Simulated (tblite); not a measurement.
Geometry relaxation, with input and output: C5H13ClOSi (part 1 of 2)

C5H13ClOSi, computed with GFN2-xTB geometry optimisation, gas phase (tblite 0.8.0).

It belongs to a series of runs on one base structure; here: H on Si replaced by C2H5.

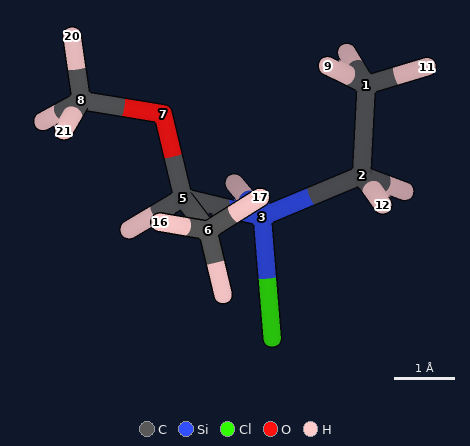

Fig. 1: The starting structure (stick view, seen at a tilt; atoms are numbered from 1 in the order of the input).

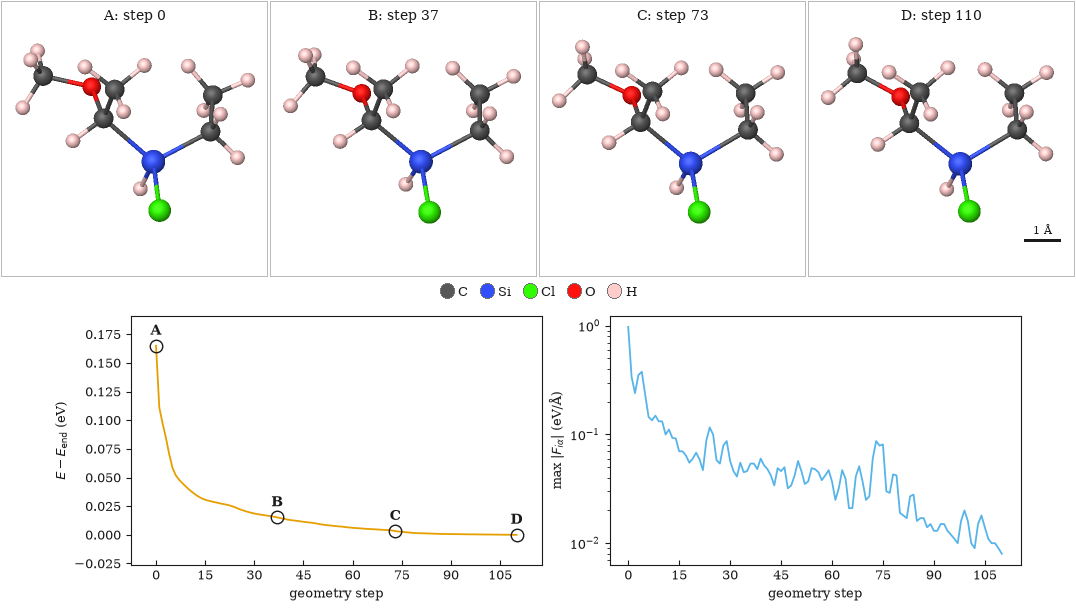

Fig. 2: Frames of the relaxation (ball-and-stick view, seen at a tilt) above the curves, on which the letters mark them (steps are counted from 0).

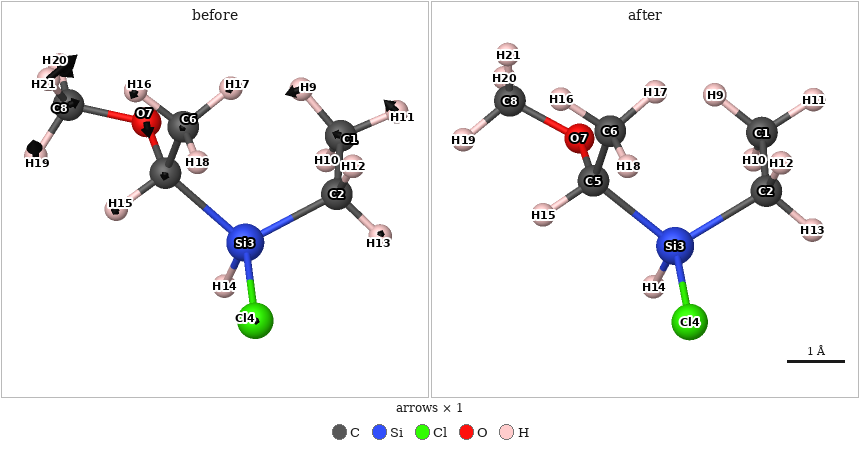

Fig. 3: Before (left) and after (right) the relaxation, at one scale (ball-and-stick view, seen at a tilt). The black arrows give the displacements, at true length. H21 moves most after the best rigid fit: 0.72 Å. By element the largest moves are H 0.72 Å, O 0.30 Å, C 0.22 Å, Cl 0.08 Å, Si 0.06 Å. Distances before and after: C2–Si3 1.854 → 1.904 Å, Si3–H14 1.494 → 1.463 Å, C5–O7 1.445 → 1.424 Å, Si3–Cl4 2.053 → 2.033 Å. Among the angles that change: Si3–C5–O7 112.9° → 103.4°, Si3–C5–H15 104.7° → 109.7°, C6–C5–O7 108.7° → 112.9°. After 110 geometry steps the energy has fallen by 0.165 eV. The largest force component goes from 0.98 to 0.008 eV/Å. (Atoms are counted from 1 in the order of the input.)

These pictures come from the run below.

The input
```
{"job": {"kind": "relax", "xc": "GFN2-xTB", "basis": "xTB"}, "charge": 0, "multiplicity": 1}
C      2.457000     0.794500     0.366400
C      2.152000    -0.545900    -0.288900
Si     0.602900    -0.643300    -1.302400
Cl     0.447700    -2.516200    -2.128200
C     -0.984900    -0.302600    -0.246700
C     -1.113900    -1.239200     0.950100
O     -1.066100     1.061700     0.221600
C     -2.390800     1.568400     0.253700
H      1.667700     1.077400     1.076900
H      2.527400     1.590700    -0.377800
H      3.390900     0.751900     0.916200
H      2.104400    -1.315700     0.508800
H      3.000500    -0.816300    -0.909400
H      0.668900     0.303400    -2.456400
H     -1.824000    -0.482600    -0.936400
H     -2.055000    -1.067900     1.494300
H     -0.308100    -1.050200     1.682700
H     -1.073900    -2.298300     0.659900
H     -2.809000     1.601500    -0.757900
H     -2.363500     2.583500     0.653100
H     -3.039000     0.962100     0.899900
```

The first line tells a small driver script what to run in tblite; the rest is the geometry in Å.

Command:
```bash
OMP_NUM_THREADS=1 python <driver script> task.json out
```

Log
```
step      E/eV     max force
  0    -753.84379    1.294
  1    -753.89757    0.428
  2    -753.91146    0.262
  3    -753.92382    0.370
  4    -753.93808    0.448
  5    -753.95004    0.326
  6    -753.95669    0.165
  7    -753.96056    0.149
  8    -753.96352    0.166
  9    -753.96639    0.159
 10    -753.96905    0.133
 11    -753.97141    0.130
 12    -753.97358    0.132
 13    -753.97549    0.117
 14    -753.97702    0.100
 15    -753.97816    0.079
 16    -753.97899    0.070
 17    -753.97967    0.064
 18    -753.98033    0.058
 19    -753.98099    0.071
 20    -753.98160    0.077
 21    -753.98216    0.064
 22    -753.98278    0.059
 23    -753.98360    0.105
 24    -753.98466    0.137
 25    -753.98584    0.116
 26    -753.98693    0.077
 27    -753.98788    0.061
 28    -753.98875    0.086
 29    -753.98953    0.095
 30    -753.99017    0.064
 31    -753.99071    0.052
 32    -753.99119    0.044
 33    -753.99164    0.058
 34    -753.99208    0.053
 35    -753.99251    0.056
 36    -753.99298    0.059
 37    -753.99354    0.065
 38    -753.99418    0.064
 39    -753.99483    0.067
 40    -753.99542    0.057
 41    -753.99589    0.050
 42    -753.99625    0.042
 43    -753.99660    0.046
 44    -753.99700    0.059
 45    -753.99740    0.051
 46    -753.99776    0.052
 47    -753.99806    0.047
 48    -753.99843    0.048
 49    -753.99892    0.051
 50    -753.99948    0.065
 51    -753.99994    0.049
 52    -754.00027    0.045
 53    -754.00057    0.049
 54    -754.00092    0.057
 55    -754.00119    0.055
 56    -754.00148    0.057
 57    -754.00170    0.046
 58    -754.00212    0.048
 59    -754.00236    0.054
 60    -754.00270    0.045
 61    -754.00288    0.032
 62    -754.00307    0.040
 63    -754.00328    0.057
 64    -754.00352    0.046
 65    -754.00370    0.033
 66    -754.00384    0.027
 67    -754.00400    0.047
 68    -754.00419    0.058
 69    -754.00437    0.042
 70    -754.00453    0.032
 71    -754.00472    0.034
 72    -754.00501    0.067
 73    -754.00548    0.095
 74    -754.00596    0.083
 75    -754.00603    0.086
 76    -754.00651    0.041
 77    -754.00666    0.040
 78    -754.00701    0.049
 79    -754.00720    0.045
 80    -754.00736    0.026
 81    -754.00742    0.020
 82    -754.00749    0.023
 83    -754.00758    0.029
 84    -754.00770    0.030
 85    -754.00781    0.024
 86    -754.00791    0.019
 87    -754.00798    0.018
 88    -754.00804    0.016
 89    -754.00809    0.016
 90    -754.00813    0.014
 91    -754.00816    0.014
 92    -754.00819    0.015
 93    -754.00823    0.017
 94    -754.00828    0.018
 95    -754.00832    0.015
 96    -754.00836    0.012
 97    -754.00838    0.010
 98    -754.00842    0.017
 99    -754.00846    0.020
100    -754.00849    0.017
101    -754.00852    0.013
102    -754.00854    0.012
103    -754.00857    0.015
104    -754.00861    0.018
105    -754.00865    0.014
106    -754.00868    0.012
107    -754.00870    0.013
108    -754.00873    0.014
109    -754.00876    0.013
110    -754.00878    0.009
```

Trajectory as extended XYZ (Å, eV, eV/Å), 23 of the 111 frames kept, from step=0 to step=110
```
21
Properties=species:S:1:pos:R:3:forces:R:3 step=0 energy=-753.84379
C     2.4570    0.7945    0.3664   -0.4490   0.3920   0.1830
C     2.1520   -0.5459   -0.2889    0.7430  -0.4100   0.9770
Si    0.6029   -0.6433   -1.3024   -0.8190   0.5170  -0.7820
Cl    0.4477   -2.5162   -2.1282   -0.0290   0.2800   0.2000
C    -0.9849   -0.3026   -0.2467   -0.1730   0.1300   0.1050
C    -1.1139   -1.2392    0.9501    0.0710  -0.3490   0.7000
O    -1.0661    1.0617    0.2216   -0.1330  -0.1470  -0.4140
C    -2.3908    1.5684    0.2537    0.3050  -0.1810   0.0450
H     1.6677    1.0774    1.0769    0.1740  -0.1120  -0.3000
H     2.5274    1.5907   -0.3778    0.0010  -0.1560   0.0930
H     3.3909    0.7519    0.9162    0.1240  -0.0280   0.0050
H     2.1044   -1.3157    0.5088    0.0990   0.2680  -0.2810
H     3.0005   -0.8163   -0.9094    0.2010  -0.1100  -0.1220
H     0.6689    0.3034   -2.4564   -0.1060  -0.2610   0.3440
H    -1.8240   -0.4826   -0.9364   -0.1140   0.0190   0.1260
H    -2.0550   -1.0679    1.4943    0.2020  -0.0720  -0.2860
H    -0.3081   -1.0502    1.6827   -0.2640  -0.0560  -0.4490
H    -1.0739   -2.2983    0.6599   -0.0190   0.4000  -0.0230
H    -2.8090    1.6015   -0.7579   -0.0680  -0.0370  -0.0050
H    -2.3635    2.5835    0.6531    0.2150  -0.1030  -0.0170
H    -3.0390    0.9621    0.8999    0.0410   0.0200  -0.0990
21
Properties=species:S:1:pos:R:3:forces:R:3 step=5 energy=-753.95004
C     2.4551    0.7994    0.3787   -0.0160  -0.0460  -0.0640
C     2.1761   -0.5555   -0.2694   -0.0300  -0.0190   0.0100
Si    0.5723   -0.5955   -1.3020    0.2320  -0.1280   0.1900
Cl    0.4361   -2.4682   -2.0952   -0.0560   0.0010   0.0310
C    -1.0091   -0.3148   -0.2383    0.0460   0.0440  -0.2150
C    -1.1175   -1.2440    0.9673   -0.0090   0.0170  -0.0750
O    -1.0615    1.0526    0.1646    0.0070   0.0380   0.0280
C    -2.3712    1.5550    0.2437   -0.0290   0.0550  -0.0420
H     1.6555    1.0740    1.0625    0.0360  -0.0310  -0.0130
H     2.5251    1.5769   -0.3766    0.0150   0.0140  -0.0220
H     3.3975    0.7631    0.9203   -0.0150   0.0520   0.0780
H     2.1259   -1.3178    0.5157    0.0300   0.0370  -0.0660
H     3.0236   -0.8292   -0.9082   -0.1100   0.0340   0.0720
H     0.6460    0.3041   -2.4443   -0.0860   0.1800  -0.0440
H    -1.8620   -0.4914   -0.9080   -0.1320  -0.1350   0.0060
H    -2.0600   -1.0791    1.4796   -0.0670  -0.0240   0.1260
H    -0.3031   -1.0508    1.6575    0.0230   0.0220   0.0660
H    -1.0739   -2.2778    0.6469    0.0050  -0.1240  -0.0430
H    -2.8224    1.5956   -0.7540   -0.0630   0.0300  -0.0650
H    -2.3149    2.5621    0.6499    0.1050   0.0430   0.0020
H    -3.0264    0.9584    0.8885    0.1150  -0.0600   0.0400
21
Properties=species:S:1:pos:R:3:forces:R:3 step=10 energy=-753.96905
C     2.4587    0.8005    0.3783   -0.0010   0.0060   0.0240
C     2.1820   -0.5553   -0.2594   -0.0370  -0.0120  -0.0630
Si    0.5861   -0.5913   -1.2934   -0.1320  -0.0150   0.0120
Cl    0.4202   -2.4596   -2.0793   -0.0030  -0.0590  -0.0250
C    -1.0183   -0.3208   -0.2570   -0.0250  -0.0800   0.0590
C    -1.1209   -1.2462    0.9600    0.0010  -0.0070   0.0050
O    -1.0611    1.0504    0.1381    0.0270  -0.0390  -0.1080
C    -2.3663    1.5606    0.2327    0.0400  -0.0070   0.0070
H     1.6554    1.0681    1.0564   -0.0500   0.0480   0.0270
H     2.5283    1.5741   -0.3813    0.0190   0.0090   0.0020
H     3.3922    0.7782    0.9361    0.0240   0.0150   0.0200
H     2.1390   -1.3208    0.5179   -0.0080  -0.0040   0.0460
H     3.0200   -0.8291   -0.9017    0.0540   0.0040  -0.0310
H     0.6194    0.3343   -2.4280   -0.0130   0.0520   0.0670
H    -1.8908   -0.5210   -0.9008    0.0820  -0.0030  -0.0420
H    -2.0597   -1.0906    1.4911    0.0160  -0.0160  -0.0310
H    -0.3071   -1.0483    1.6534    0.0130  -0.0020  -0.0200
H    -1.0737   -2.2838    0.6382    0.0030   0.0100   0.0130
H    -2.8383    1.6037   -0.7592    0.0010   0.0400   0.0620
H    -2.2796    2.5642    0.6459   -0.0220   0.0010  -0.0340
H    -2.9943    0.9499    0.8917    0.0100   0.0560   0.0110
21
Properties=species:S:1:pos:R:3:forces:R:3 step=15 energy=-753.97816
C     2.4564    0.8026    0.3822   -0.0220   0.0140  -0.0050
C     2.1797   -0.5558   -0.2608    0.0150   0.0310   0.0370
Si    0.5747   -0.6008   -1.2902    0.0700  -0.0060  -0.0370
Cl    0.4095   -2.4725   -2.0790    0.0280   0.0300  -0.0230
C    -1.0270   -0.3399   -0.2623    0.0130   0.0100  -0.0170
C    -1.1230   -1.2528    0.9603   -0.0070   0.0000   0.0150
O    -1.0548    1.0410    0.0961   -0.0110   0.0020   0.0140
C    -2.3522    1.5644    0.2271   -0.0050   0.0050  -0.0010
H     1.6475    1.0770    1.0547   -0.0030   0.0100  -0.0350
H     2.5361    1.5737   -0.3800   -0.0080   0.0020   0.0160
H     3.3874    0.7892    0.9493   -0.0480  -0.0540  -0.0330
H     2.1433   -1.3179    0.5228   -0.0130   0.0080  -0.0230
H     3.0223   -0.8248   -0.9032   -0.0310   0.0130   0.0070
H     0.5962    0.3693   -2.3909   -0.0020  -0.0420   0.0580
H    -1.8901   -0.5467   -0.9137   -0.0130  -0.0120  -0.0110
H    -2.0594   -1.1028    1.4949   -0.0190  -0.0040  -0.0060
H    -0.3052   -1.0472    1.6468    0.0010  -0.0110  -0.0120
H    -1.0717   -2.2902    0.6383    0.0070   0.0050   0.0370
H    -2.8510    1.6209   -0.7487   -0.0160  -0.0270  -0.0120
H    -2.2592    2.5695    0.6345    0.0670   0.0000   0.0080
H    -2.9682    0.9606    0.9013   -0.0020   0.0240   0.0230
21
Properties=species:S:1:pos:R:3:forces:R:3 step=20 energy=-753.98160
C     2.4487    0.8068    0.3815   -0.0070  -0.0160  -0.0090
C     2.1775   -0.5517   -0.2583   -0.0250  -0.0260  -0.0230
Si    0.5786   -0.6086   -1.2890   -0.0410  -0.0020   0.0350
Cl    0.4166   -2.4713   -2.0895    0.0340  -0.0050  -0.0360
C    -1.0279   -0.3488   -0.2675   -0.0150  -0.0080   0.0000
C    -1.1255   -1.2541    0.9609    0.0020  -0.0130  -0.0050
O    -1.0542    1.0343    0.0815    0.0130  -0.0130   0.0130
C    -2.3465    1.5670    0.2252    0.0160  -0.0070   0.0110
H     1.6373    1.0861    1.0471   -0.0160   0.0020   0.0000
H     2.5372    1.5780   -0.3786    0.0020   0.0020  -0.0100
H     3.3761    0.7781    0.9499    0.0010   0.0200   0.0320
H     2.1412   -1.3155    0.5224    0.0090   0.0060   0.0120
H     3.0186   -0.8181   -0.9025    0.0080   0.0070   0.0110
H     0.5884    0.3769   -2.3660    0.0160   0.0320  -0.0680
H    -1.8888   -0.5595   -0.9214   -0.0100  -0.0070   0.0060
H    -2.0634   -1.1074    1.4934   -0.0020   0.0230   0.0050
H    -0.3046   -1.0480    1.6425   -0.0090   0.0310   0.0290
H    -1.0692   -2.2933    0.6494   -0.0060  -0.0340  -0.0120
H    -2.8597    1.6198   -0.7444    0.0090  -0.0060   0.0220
H    -2.2307    2.5715    0.6294    0.0170   0.0020  -0.0310
H    -2.9587    0.9748    0.9132    0.0040   0.0120   0.0180
21
Properties=species:S:1:pos:R:3:forces:R:3 step=25 energy=-753.98584
C     2.4349    0.8085    0.3790   -0.0010   0.0200   0.0320
C     2.1673   -0.5522   -0.2587    0.0270   0.0380   0.0210
Si    0.5705   -0.6124   -1.2917    0.0580   0.0110  -0.1000
Cl    0.4488   -2.4663   -2.1250    0.0080   0.0250  -0.0100
C    -1.0358   -0.3666   -0.2718    0.0210  -0.0310  -0.0060
C    -1.1291   -1.2629    0.9633   -0.0170   0.0180   0.0150
O    -1.0494    1.0166    0.0747    0.0020  -0.0220  -0.0120
C    -2.3315    1.5674    0.2301    0.0140   0.0080   0.0080
H     1.6164    1.0967    1.0326   -0.0150  -0.0120  -0.0020
H     2.5386    1.5803   -0.3804    0.0100  -0.0430   0.0060
H     3.3535    0.7723    0.9630   -0.0230   0.0480   0.0030
H     2.1412   -1.3113    0.5274   -0.0240  -0.0030  -0.0190
H     3.0152   -0.8077   -0.8977   -0.0140  -0.0330  -0.0200
H     0.5887    0.3891   -2.3628   -0.0070  -0.0450   0.0230
H    -1.8968   -0.5780   -0.9251   -0.0240   0.0090   0.0310
H    -2.0677   -1.1027    1.4915   -0.0170  -0.0410  -0.0030
H    -0.3147   -1.0350    1.6482   -0.0110  -0.0340  -0.0300
H    -1.0696   -2.3076    0.6635   -0.0020   0.0540   0.0370
H    -2.8646    1.6102   -0.7291    0.0240  -0.0110   0.0040
H    -2.1821    2.5774    0.6073   -0.0430   0.0230  -0.0040
H    -2.9429    1.0010    0.9410    0.0350   0.0210   0.0230
21
Properties=species:S:1:pos:R:3:forces:R:3 step=30 energy=-753.99017
C     2.4191    0.8137    0.3831   -0.0020  -0.0100  -0.0180
C     2.1614   -0.5476   -0.2573   -0.0040  -0.0150  -0.0020
Si    0.5721   -0.6168   -1.3056   -0.0260  -0.0030   0.0550
Cl    0.4847   -2.4564   -2.1677   -0.0030  -0.0050  -0.0130
C    -1.0406   -0.3906   -0.2801   -0.0060   0.0500   0.0170
C    -1.1374   -1.2680    0.9668    0.0100  -0.0180   0.0040
O    -1.0394    0.9956    0.0593    0.0290   0.0570  -0.0020
C    -2.3088    1.5698    0.2356    0.0070   0.0050  -0.0080
H     1.5861    1.1056    1.0171    0.0040  -0.0040  -0.0230
H     2.5432    1.5741   -0.3829   -0.0150   0.0240   0.0080
H     3.3259    0.7844    0.9849   -0.0160   0.0130   0.0160
H     2.1329   -1.3079    0.5272   -0.0280  -0.0120  -0.0120
H     3.0094   -0.8055   -0.8964    0.0050   0.0020   0.0190
H     0.5839    0.3987   -2.3589   -0.0130  -0.0070  -0.0160
H    -1.9119   -0.5989   -0.9203    0.0140   0.0060  -0.0140
H    -2.0795   -1.1105    1.4896   -0.0070   0.0000  -0.0110
H    -0.3254   -1.0297    1.6485    0.0160   0.0000   0.0200
H    -1.0705   -2.3150    0.6872    0.0030  -0.0440  -0.0170
H    -2.8643    1.5969   -0.7104   -0.0070  -0.0270  -0.0080
H    -2.1400    2.5892    0.5801    0.0000  -0.0030  -0.0060
H    -2.9099    1.0359    0.9794    0.0380  -0.0080   0.0100
21
Properties=species:S:1:pos:R:3:forces:R:3 step=35 energy=-753.99251
C     2.4098    0.8152    0.3818   -0.0180   0.0060   0.0070
C     2.1571   -0.5477   -0.2571   -0.0090  -0.0040  -0.0080
Si    0.5690   -0.6192   -1.3062    0.0140  -0.0080  -0.0150
Cl    0.5024   -2.4498   -2.1926   -0.0200   0.0040   0.0190
C    -1.0402   -0.3916   -0.2775    0.0280  -0.0250  -0.0100
C    -1.1388   -1.2731    0.9695    0.0030   0.0230  -0.0170
O    -1.0278    0.9974    0.0542   -0.0060  -0.0380   0.0060
C    -2.2952    1.5732    0.2375    0.0070  -0.0070   0.0070
H     1.5691    1.1081    1.0028   -0.0400   0.0070   0.0100
H     2.5402    1.5769   -0.3820   -0.0020  -0.0020  -0.0110
H     3.3061    0.7945    0.9994    0.0020  -0.0220  -0.0070
H     2.1179   -1.3109    0.5240    0.0080   0.0090   0.0190
H     3.0082   -0.8066   -0.8907    0.0090  -0.0060   0.0080
H     0.5784    0.3937   -2.3621   -0.0170   0.0080  -0.0060
H    -1.9121   -0.5999   -0.9185    0.0240   0.0340   0.0130
H    -2.0856   -1.1163    1.4847    0.0160  -0.0050   0.0080
H    -0.3293   -1.0306    1.6540   -0.0170  -0.0140   0.0090
H    -1.0698   -2.3235    0.6943    0.0100   0.0460  -0.0310
H    -2.8638    1.5784   -0.7019   -0.0030  -0.0100   0.0280
H    -2.1243    2.5980    0.5636   -0.0010   0.0090  -0.0270
H    -2.8802    1.0506    1.0020    0.0130  -0.0060  -0.0030
21
Properties=species:S:1:pos:R:3:forces:R:3 step=40 energy=-753.99542
C     2.3851    0.8192    0.3824   -0.0050  -0.0020  -0.0010
C     2.1487   -0.5481   -0.2556    0.0120   0.0090   0.0180
Si    0.5706   -0.6250   -1.3148    0.0020   0.0170  -0.0280
Cl    0.5161   -2.4425   -2.2210   -0.0240  -0.0400   0.0090
C    -1.0310   -0.3996   -0.2780   -0.0110   0.0480   0.0010
C    -1.1389   -1.2757    0.9696    0.0040  -0.0080   0.0020
O    -1.0068    0.9906    0.0434    0.0220   0.0520   0.0090
C    -2.2680    1.5742    0.2425   -0.0020  -0.0100   0.0080
H     1.5276    1.1154    0.9807    0.0150  -0.0100  -0.0040
H     2.5341    1.5778   -0.3822   -0.0090  -0.0220   0.0010
H     3.2693    0.7989    1.0181   -0.0290  -0.0020   0.0020
H     2.1011   -1.3081    0.5287    0.0080   0.0180   0.0140
H     3.0098   -0.8082   -0.8751    0.0010   0.0090   0.0050
H     0.5568    0.3961   -2.3626    0.0080   0.0090  -0.0050
H    -1.9055   -0.5943   -0.9169   -0.0170  -0.0300  -0.0150
H    -2.0892   -1.1269    1.4804   -0.0080   0.0040  -0.0240
H    -0.3399   -1.0359    1.6669    0.0210   0.0020  -0.0230
H    -1.0627   -2.3222    0.6867    0.0070  -0.0180  -0.0020
H    -2.8685    1.5466   -0.6758    0.0120  -0.0250  -0.0130
H    -2.0918    2.6121    0.5225    0.0090  -0.0270   0.0050
H    -2.8257    1.0725    1.0395   -0.0170   0.0260   0.0380
```

Timing: the GFN2-xTB geometry optimisation behind this (21 atoms in its input) took 0.79 s on one thread of Arm Neoverse V2, with a peak memory of 0.18 GiB. The host was shared with other jobs, which can slow a run.
